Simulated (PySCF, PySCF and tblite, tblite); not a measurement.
# C₆H₁₀OSe: conformers and averaged spectra, part 2 of 4

PySCF and tblite. Atoms count from 0.

### Step 4. GFN2-xTB relaxation, conformer 5

Job settings and geometry (Å):

```
{"job": {"xc": "GFN2-xTB", "basis": "xTB", "kind": "relax"}, "charge": 0, "multiplicity": 1}
C      2.532200    -0.233700     0.257300
C      1.335500    -0.971000    -0.351600
Se     0.528300     0.084600    -1.759600
C     -0.901400     0.815100    -0.629400
O     -2.211300     0.301700    -0.739900
C     -2.271200    -0.984300    -0.179900
C     -0.904600     2.212100    -0.645800
C     -0.583500     1.482200     0.576300
H      2.194100     0.725100     0.706100
H      3.276200    -0.024100    -0.523100
H      2.988400    -0.852800     1.049700
H      0.600100    -1.216400     0.454900
H      1.692000    -1.929200    -0.771400
H     -1.954100    -0.971700     0.889700
H     -1.649200    -1.695300    -0.751900
H     -3.318000    -1.340300    -0.205200
H     -1.043200     3.148900    -1.167100
H     -0.319000     1.455200     1.621400
```

The log of the run:

```text
step      E/eV     max force
  0    -681.11192    5.988
  1    -681.94323    1.812
  2    -682.10523    1.428
  3    -682.15696    0.652
  4    -682.18784    0.871
  5    -682.21469    0.737
  6    -682.24421    0.669
  7    -682.26728    0.349
  8    -682.27641    0.342
  9    -682.28703    0.279
 10    -682.29241    0.169
 11    -682.29606    0.114
 12    -682.29771    0.083
 13    -682.29915    0.100
 14    -682.30050    0.097
 15    -682.30149    0.076
 16    -682.30215    0.066
 17    -682.30274    0.070
 18    -682.30342    0.092
 19    -682.30412    0.078
 20    -682.30476    0.071
 21    -682.30535    0.070
 22    -682.30602    0.077
 23    -682.30667    0.079
 24    -682.30710    0.046
 25    -682.30731    0.029
 26    -682.30731    0.029
 27    -682.30738    0.027
 28    -682.30762    0.047
 29    -682.30769    0.060
 30    -682.30785    0.049
 31    -682.30841    0.049
 32    -682.30865    0.054
 33    -682.30906    0.048
 34    -682.30940    0.051
 35    -682.30980    0.057
 36    -682.31016    0.060
 37    -682.31050    0.051
 38    -682.31079    0.050
 39    -682.31110    0.051
 40    -682.31149    0.047
 41    -682.31199    0.059
 42    -682.31256    0.061
 43    -682.31320    0.066
 44    -682.31391    0.060
 45    -682.31468    0.074
 46    -682.31539    0.059
 47    -682.31593    0.073
 48    -682.31639    0.070
 49    -682.31688    0.064
 50    -682.31750    0.081
 51    -682.31821    0.069
 52    -682.31887    0.070
 53    -682.31941    0.059
 54    -682.31986    0.045
 55    -682.32027    0.053
 56    -682.32055    0.038
 57    -682.32072    0.038
 58    -682.32087    0.032
 59    -682.32108    0.040
 60    -682.32136    0.048
 61    -682.32173    0.048
 62    -682.32210    0.058
 63    -682.32244    0.057
 64    -682.32289    0.049
 65    -682.32336    0.043
 66    -682.32372    0.042
 67    -682.32398    0.038
 68    -682.32425    0.042
 69    -682.32465    0.060
 70    -682.32517    0.070
 71    -682.32569    0.051
 72    -682.32609    0.045
 73    -682.32641    0.039
 74    -682.32672    0.051
 75    -682.32705    0.054
 76    -682.32736    0.041
 77    -682.32767    0.036
 78    -682.32793    0.058
 79    -682.32818    0.054
 80    -682.32841    0.045
 81    -682.32867    0.051
 82    -682.32888    0.036
 83    -682.32906    0.033
 84    -682.32921    0.026
 85    -682.32938    0.034
 86    -682.32952    0.027
 87    -682.32961    0.024
 88    -682.32968    0.022
 89    -682.32976    0.027
 90    -682.32987    0.034
 91    -682.32996    0.023
 92    -682.33002    0.032
 93    -682.33008    0.024
 94    -682.33016    0.025
 95    -682.33045    0.037
 96    -682.33065    0.029
 97    -682.33082    0.030
 98    -682.33092    0.029
 99    -682.33100    0.024
100    -682.33108    0.022
101    -682.33113    0.016
102    -682.33116    0.011
103    -682.33118    0.011
104    -682.33121    0.011
105    -682.33124    0.015
106    -682.33129    0.019
107    -682.33134    0.024
108    -682.33143    0.026
109    -682.33155    0.027
110    -682.33170    0.031
111    -682.33184    0.029
112    -682.33197    0.028
113    -682.33208    0.023
114    -682.33218    0.022
115    -682.33225    0.023
116    -682.33224    0.037
117    -682.33232    0.014
118    -682.33235    0.011
119    -682.33239    0.011
120    -682.33241    0.011
121    -682.33243    0.010
122    -682.33246    0.012
123    -682.33249    0.015
124    -682.33252    0.016
125    -682.33256    0.022
126    -682.33261    0.019
127    -682.33266    0.024
128    -682.33276    0.029
129    -682.33288    0.035
130    -682.33305    0.054
131    -682.33340    0.047
132    -682.33355    0.089
133    -682.33461    0.048
134    -682.33532    0.069
135    -682.33613    0.050
136    -682.33676    0.117
137    -682.33762    0.110
138    -682.33835    0.103
139    -682.33894    0.068
140    -682.33941    0.037
141    -682.33993    0.035
142    -682.34010    0.030
143    -682.34031    0.037
144    -682.34057    0.038
145    -682.34074    0.036
146    -682.34089    0.029
147    -682.34105    0.029
148    -682.34130    0.038
149    -682.34151    0.040
150    -682.34172    0.038
151    -682.34194    0.039
152    -682.34225    0.041
153    -682.34260    0.044
154    -682.34294    0.045
155    -682.34324    0.047
156    -682.34354    0.043
157    -682.34383    0.039
158    -682.34406    0.037
159    -682.34421    0.037
160    -682.34431    0.053
161    -682.34439    0.023
162    -682.34447    0.019
163    -682.34454    0.021
164    -682.34461    0.019
165    -682.34467    0.015
166    -682.34470    0.012
167    -682.34474    0.015
168    -682.34477    0.017
169    -682.34481    0.017
170    -682.34485    0.017
171    -682.34489    0.016
172    -682.34493    0.015
173    -682.34496    0.013
174    -682.34500    0.011
175    -682.34503    0.012
176    -682.34506    0.013
177    -682.34509    0.015
178    -682.34513    0.018
179    -682.34517    0.017
180    -682.34522    0.017
181    -682.34526    0.017
182    -682.34530    0.020
183    -682.34534    0.017
184    -682.34537    0.012
185    -682.34540    0.013
186    -682.34542    0.010
187    -682.34545    0.012
188    -682.34547    0.010
189    -682.34550    0.014
190    -682.34553    0.012
191    -682.34555    0.009
192    -682.34557    0.010
193    -682.34558    0.008
194    -682.34560    0.009
195    -682.34561    0.007
196    -682.34561    0.006
197    -682.34562    0.004
198    -682.34562    0.005
199    -682.34563    0.004
200    -682.34563    0.005
201    -682.34563    0.005
202    -682.34563    0.004
```

Hardware: 1 thread of AMD EPYC, shared host.

Gain 1.234 eV; displacement 0.98 Å root mean square.

GFN2-xTB relaxation, conformer 6:

Job settings and geometry (Å):

```
{"job": {"xc": "GFN2-xTB", "basis": "xTB", "kind": "relax"}, "charge": 0, "multiplicity": 1}
C      2.855700    -0.624900     0.068100
C      1.451800    -0.135700     0.441000
Se     0.539300     0.537500    -1.124900
C     -1.160500     0.819300    -0.185000
O     -2.241600    -0.059800    -0.414300
C     -1.972200    -1.311100     0.160000
C     -1.572700     2.152200    -0.249700
C     -1.188600     1.549600     1.023500
H      3.441600     0.212700    -0.358200
H      2.770300    -1.441000    -0.674500
H      3.367300    -1.007000     0.968600
H      1.539000     0.666800     1.206800
H      0.878700    -0.981700     0.899800
H     -1.128900    -1.822100    -0.368200
H     -2.870400    -1.942100     0.062500
H     -1.747300    -1.217100     1.261900
H     -1.920000     3.005500    -0.814500
H     -1.050300     1.605100     2.091600
```

The log of the run:

```text
step      E/eV     max force
  0    -681.09943    5.955
  1    -681.94140    1.788
  2    -682.10223    1.379
  3    -682.14808    0.637
  4    -682.17484    0.752
  5    -682.19678    0.790
  6    -682.22279    0.677
  7    -682.24837    0.325
  8    -682.25794    0.320
  9    -682.27017    0.293
 10    -682.27636    0.195
 11    -682.28067    0.118
 12    -682.28234    0.097
 13    -682.28361    0.088
 14    -682.28484    0.090
 15    -682.28588    0.079
 16    -682.28670    0.075
 17    -682.28751    0.081
 18    -682.28843    0.104
 19    -682.28937    0.087
 20    -682.29017    0.062
 21    -682.29084    0.060
 22    -682.29151    0.073
 23    -682.29214    0.075
 24    -682.29257    0.045
 25    -682.29281    0.036
 26    -682.29281    0.036
 27    -682.29290    0.034
 28    -682.29318    0.030
 29    -682.29328    0.036
 30    -682.29358    0.037
 31    -682.29389    0.050
 32    -682.29427    0.051
 33    -682.29454    0.047
 34    -682.29485    0.050
 35    -682.29521    0.046
 36    -682.29558    0.056
 37    -682.29590    0.043
 38    -682.29618    0.043
 39    -682.29646    0.054
 40    -682.29678    0.051
 41    -682.29715    0.043
 42    -682.29754    0.046
 43    -682.29796    0.050
 44    -682.29847    0.056
 45    -682.29910    0.067
 46    -682.29979    0.063
 47    -682.30042    0.061
 48    -682.30095    0.068
 49    -682.30143    0.057
 50    -682.30192    0.075
 51    -682.30243    0.068
 52    -682.30287    0.040
 53    -682.30318    0.042
 54    -682.30342    0.034
 55    -682.30366    0.039
 56    -682.30385    0.032
 57    -682.30400    0.030
 58    -682.30413    0.033
 59    -682.30430    0.032
 60    -682.30453    0.037
 61    -682.30477    0.032
 62    -682.30499    0.031
 63    -682.30520    0.041
 64    -682.30545    0.046
 65    -682.30588    0.051
 66    -682.30630    0.046
 67    -682.30667    0.039
 68    -682.30707    0.040
 69    -682.30756    0.048
 70    -682.30809    0.049
 71    -682.30849    0.045
 72    -682.30875    0.038
 73    -682.30897    0.030
 74    -682.30919    0.035
 75    -682.30941    0.040
 76    -682.30964    0.048
 77    -682.30986    0.033
 78    -682.31006    0.025
 79    -682.31016    0.026
 80    -682.31028    0.029
 81    -682.31039    0.030
 82    -682.31049    0.023
 83    -682.31057    0.025
 84    -682.31065    0.028
 85    -682.31075    0.027
 86    -682.31088    0.033
 87    -682.31101    0.025
 88    -682.31112    0.028
 89    -682.31121    0.023
 90    -682.31130    0.025
 91    -682.31137    0.020
 92    -682.31142    0.014
 93    -682.31145    0.012
 94    -682.31148    0.012
 95    -682.31150    0.020
 96    -682.31151    0.012
 97    -682.31152    0.006
 98    -682.31153    0.006
 99    -682.31153    0.005
100    -682.31154    0.005
101    -682.31154    0.005
102    -682.31155    0.007
103    -682.31155    0.008
104    -682.31156    0.007
105    -682.31157    0.006
106    -682.31158    0.008
107    -682.31159    0.010
108    -682.31160    0.009
109    -682.31161    0.008
110    -682.31162    0.007
111    -682.31163    0.005
112    -682.31164    0.005
113    -682.31164    0.005
114    -682.31165    0.005
115    -682.31165    0.005
116    -682.31166    0.006
117    -682.31167    0.006
118    -682.31167    0.005
119    -682.31168    0.005
120    -682.31168    0.006
121    -682.31169    0.005
122    -682.31169    0.004
```

The energy fell by 1.212 eV, and the atoms moved 0.34 Å (root mean square).

### Step 5. GFN2-xTB relaxation, conformer 7

Job settings and geometry (Å):

```
{"job": {"xc": "GFN2-xTB", "basis": "xTB", "kind": "relax"}, "charge": 0, "multiplicity": 1}
C      2.057300    -0.939100     0.055100
C      1.766700     0.229900    -0.898300
Se     1.018000     1.742200     0.073900
C     -0.753900     0.950800     0.336800
O     -1.600500     0.779500    -0.769100
C     -1.775400    -0.587400    -1.085700
C     -1.433000     1.668200     1.337100
C     -1.045700     0.286300     1.556000
H      2.736500    -0.613900     0.870000
H      2.525200    -1.766000    -0.500800
H      1.102400    -1.313400     0.499700
H      1.094800    -0.091800    -1.709600
H      2.725100     0.555000    -1.332300
H     -2.507700    -1.044200    -0.395500
H     -0.823400    -1.151400    -1.041800
H     -2.174400    -0.670000    -2.101300
H     -1.899100     2.581900     1.695900
H     -1.021700    -0.610200     2.175300
```

The log of the run:

```text
step      E/eV     max force
  0    -681.05585    6.049
  1    -681.85661    2.036
  2    -682.03930    1.553
  3    -682.09425    0.765
  4    -682.13082    0.978
  5    -682.15820    0.726
  6    -682.18969    0.614
  7    -682.21688    0.423
  8    -682.23077    0.421
  9    -682.24675    0.348
 10    -682.25553    0.210
 11    -682.26052    0.146
 12    -682.26272    0.123
 13    -682.26465    0.125
 14    -682.26654    0.129
 15    -682.26800    0.096
 16    -682.26893    0.078
 17    -682.26972    0.079
 18    -682.27066    0.109
 19    -682.27174    0.116
 20    -682.27283    0.091
 21    -682.27384    0.086
 22    -682.27482    0.082
 23    -682.27574    0.100
 24    -682.27643    0.074
 25    -682.27688    0.052
 26    -682.27720    0.046
 27    -682.27747    0.043
 28    -682.27777    0.047
 29    -682.27818    0.059
 30    -682.27879    0.089
 31    -682.27964    0.097
 32    -682.28057    0.083
 33    -682.28135    0.065
 34    -682.28198    0.067
 35    -682.28251    0.069
 36    -682.28295    0.065
 37    -682.28330    0.054
 38    -682.28357    0.047
 39    -682.28384    0.044
 40    -682.28413    0.043
 41    -682.28443    0.041
 42    -682.28471    0.055
 43    -682.28496    0.048
 44    -682.28520    0.034
 45    -682.28520    0.034
 46    -682.28531    0.023
 47    -682.28546    0.033
 48    -682.28552    0.049
 49    -682.28563    0.038
 50    -682.28584    0.022
 51    -682.28591    0.026
 52    -682.28603    0.024
 53    -682.28611    0.021
 54    -682.28618    0.025
 55    -682.28625    0.021
 56    -682.28632    0.017
 57    -682.28638    0.020
 58    -682.28644    0.019
 59    -682.28650    0.020
 60    -682.28654    0.015
 61    -682.28659    0.019
 62    -682.28663    0.017
 63    -682.28667    0.023
 64    -682.28671    0.026
 65    -682.28676    0.022
 66    -682.28680    0.017
 67    -682.28685    0.014
 68    -682.28689    0.018
 69    -682.28695    0.020
 70    -682.28701    0.021
 71    -682.28709    0.023
 72    -682.28717    0.022
 73    -682.28725    0.023
 74    -682.28735    0.027
 75    -682.28742    0.022
 76    -682.28748    0.022
 77    -682.28753    0.016
 78    -682.28759    0.021
 79    -682.28764    0.023
 80    -682.28770    0.018
 81    -682.28775    0.014
 82    -682.28780    0.017
 83    -682.28785    0.021
 84    -682.28791    0.020
 85    -682.28797    0.019
 86    -682.28802    0.020
 87    -682.28808    0.020
 88    -682.28813    0.025
 89    -682.28817    0.018
 90    -682.28819    0.008
 91    -682.28820    0.007
 92    -682.28821    0.009
 93    -682.28822    0.011
 94    -682.28824    0.009
 95    -682.28825    0.011
 96    -682.28826    0.011
 97    -682.28828    0.009
 98    -682.28829    0.009
 99    -682.28830    0.010
100    -682.28832    0.011
101    -682.28833    0.013
102    -682.28836    0.016
103    -682.28840    0.017
104    -682.28844    0.017
105    -682.28848    0.013
106    -682.28851    0.012
107    -682.28852    0.011
108    -682.28853    0.011
109    -682.28854    0.008
110    -682.28855    0.008
111    -682.28855    0.006
112    -682.28856    0.006
113    -682.28857    0.009
114    -682.28857    0.011
115    -682.28858    0.009
116    -682.28859    0.006
117    -682.28860    0.007
118    -682.28861    0.007
119    -682.28861    0.008
120    -682.28863    0.008
121    -682.28864    0.007
122    -682.28865    0.006
123    -682.28866    0.009
124    -682.28866    0.008
125    -682.28867    0.007
126    -682.28868    0.004
127    -682.28868    0.004
```

Hardware: 1 thread of AMD EPYC, shared host.

The energy fell by 1.233 eV, and the atoms moved 0.20 Å (root mean square).

### Step 6. Shieldings, conformer 1: CAM-B3LYP/6-31G*

Job settings and geometry (Å):

```
{"job": {"xc": "CAM-B3LYP", "basis": "6-31G*", "kind": "nmr", "pop": true}, "charge": 0, "multiplicity": 1}
C     -2.489739    -0.262996     0.228139
C     -1.557103     0.210288     1.322611
Se    -0.435879     1.737832     0.766362
C      0.639567     0.765369    -0.597049
O      1.228746    -0.363552    -0.056569
C      2.425254    -0.092613     0.643012
C      1.267533     1.529122    -1.710883
C      0.242291     0.783963    -2.027686
H     -3.124421    -1.063142     0.605962
H     -1.920596    -0.646108    -0.615526
H     -3.124776     0.550684    -0.116954
H     -0.866243    -0.576449     1.628614
H     -2.107357     0.570629     2.193540
H      2.255940     0.665440     1.416315
H      3.205019     0.260012    -0.040175
H      2.734394    -1.026885     1.106378
H      2.041530     2.198946    -1.997118
H     -0.422920     0.397683    -2.760632
```

The log of the run:

```text
coarse grid: 68312 points
cycle   1  E = -2710.8871552753  dE =  3.968e-01  |g| = 6.007e-01  |ddm| = 3.986e+00
cycle   2  E = -2710.8830615222  dE =  4.094e-03  |g| = 6.770e-01  |ddm| = 1.020e+00
cycle   3  E = -2710.9653920327  dE = -8.233e-02  |g| = 7.658e-02  |ddm| = 5.257e-01
cycle   4  E = -2710.9665684351  dE = -1.176e-03  |g| = 2.585e-02  |ddm| = 1.031e-01
cycle   5  E = -2710.9667270391  dE = -1.586e-04  |g| = 1.147e-02  |ddm| = 3.619e-02
cycle   6  E = -2710.9667550081  dE = -2.797e-05  |g| = 2.481e-03  |ddm| = 1.199e-02
cycle   7  E = -2710.9667566902  dE = -1.682e-06  |g| = 8.594e-04  |ddm| = 3.571e-03
final grid: 145256 points
cycle   8  E = -2710.9666798898  dE = -3.269e-08  |g| = 1.031e-03  |ddm| = 2.527e-03
cycle   9  E = -2710.9666796805  dE =  2.093e-07  |g| = 1.401e-03  |ddm| = 2.054e-03
cycle  10  E = -2710.9666801554  dE = -4.748e-07  |g| = 7.321e-05  |ddm| = 1.167e-03
cycle  11  E = -2710.9666801568  dE = -1.442e-09  |g| = 2.234e-05  |ddm| = 9.900e-05
cycle  12  E = -2710.9666801572  dE = -3.447e-10  |g| = 1.202e-05  |ddm| = 8.789e-05
converged SCF energy = -2710.9666801572

GIAO shielding tensors (ppm)
atom      isotropic    diamagn.    paramagn.     s11        s22        s33       span
  0 C      176.644     247.884     -71.239    158.140    176.932    194.860     36.720
  1 C      167.369     245.484     -78.115    151.036    168.290    182.780     31.744
  2 Se    1528.509    2998.493   -1469.984   1042.993   1563.061   1979.473    936.480
  3 C      127.809     246.360    -118.551     71.570     97.871    213.987    142.416
  4 O      272.068     396.128    -124.060    179.460    285.666    351.077    171.617
  5 C      145.546     244.467     -98.922    120.028    125.985    190.624     70.596
  6 C       72.052     263.998    -191.947    -45.181     68.753    192.583    237.764
  7 C       63.647     261.984    -198.337    -61.814     68.281    184.473    246.287
  8 H       30.960      29.956       1.005     25.828     28.331     38.722     12.894
  9 H       30.467      32.469      -2.002     24.981     31.434     34.984     10.003
 10 H       30.924      30.381       0.544     27.000     29.229     36.544      9.544
 11 H       29.171      31.501      -2.329     23.267     29.679     34.569     11.302
 12 H       30.271      29.852       0.418     23.686     28.837     38.289     14.603
 13 H       28.478      29.279      -0.802     24.182     28.198     33.053      8.871
 14 H       29.386      29.613      -0.226     25.208     27.275     35.676     10.468
 15 H       29.231      29.694      -0.463     24.885     27.216     35.591     10.706
 16 H       24.727      30.127      -5.400     22.701     25.154     26.327      3.625
 17 H       24.607      30.526      -5.918     21.412     25.714     26.696      5.284
```

Run time: 94 s. Hardware: 1 thread of AMD EPYC, shared host.

In short: HOMO -6.96 eV, LUMO 1.25 eV; dipole 1.45 D.

The fields below are evaluated on a grid from the run's orbitals.

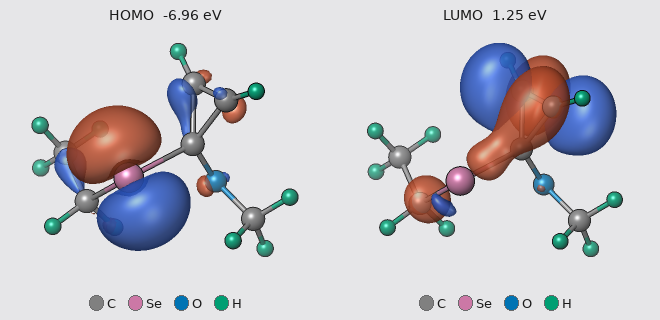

Frontier orbitals at CAM-B3LYP/6-31G*; each surface holds 70 % of the orbital's density, blue and red mark the sign.

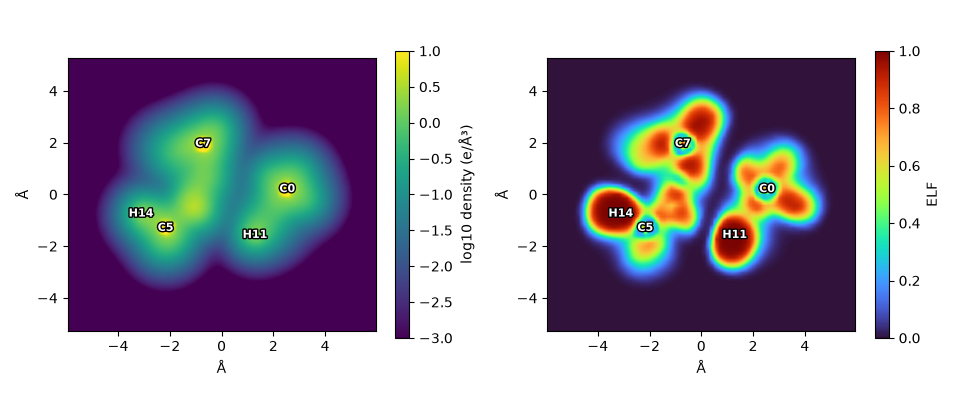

Density (left) and ELF (right) in a plane through or near 5 of the atoms.

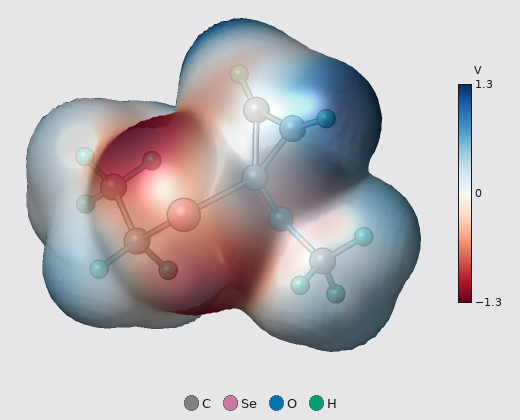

Electrostatic potential on the surface of density 0.002 e/bohr³; red is low, blue high. It runs from -1.27 V near O4 to 1.30 V near H16.

(Part 2 of 4 ends here.)
